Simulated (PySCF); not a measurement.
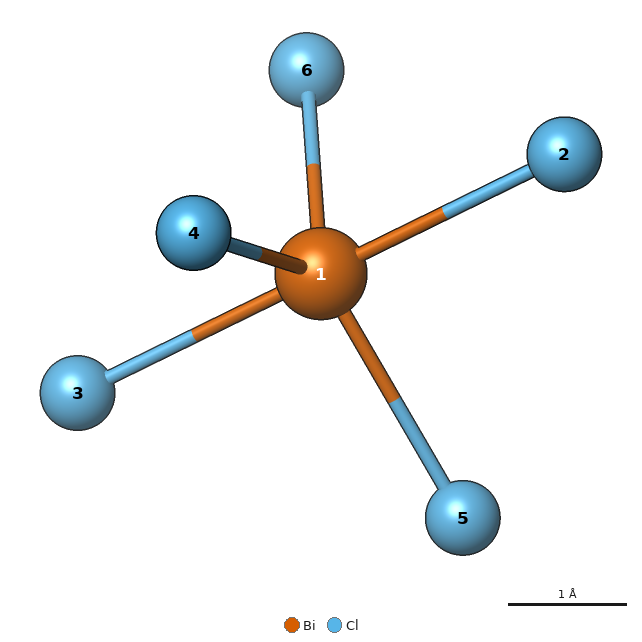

Atoms carry their numbers in the input. The computed structure is the end point of a PBE0/def2-SVP with core potentials optimisation.

List the bonds and their lengths.

```json
{"bond": "Bi1–Cl2", "length (Å)": "2.465"}
{"bond": "Bi1–Cl3", "length (Å)": "2.465"}
{"bond": "Bi1–Cl4", "length (Å)": "2.441"}
{"bond": "Bi1–Cl5", "length (Å)": "2.441"}
{"bond": "Bi1–Cl6", "length (Å)": "2.441"}
```

Timing: the run behind this (6 atoms in its input) took 42 s (wall time) on 4 threads (processor not recorded).
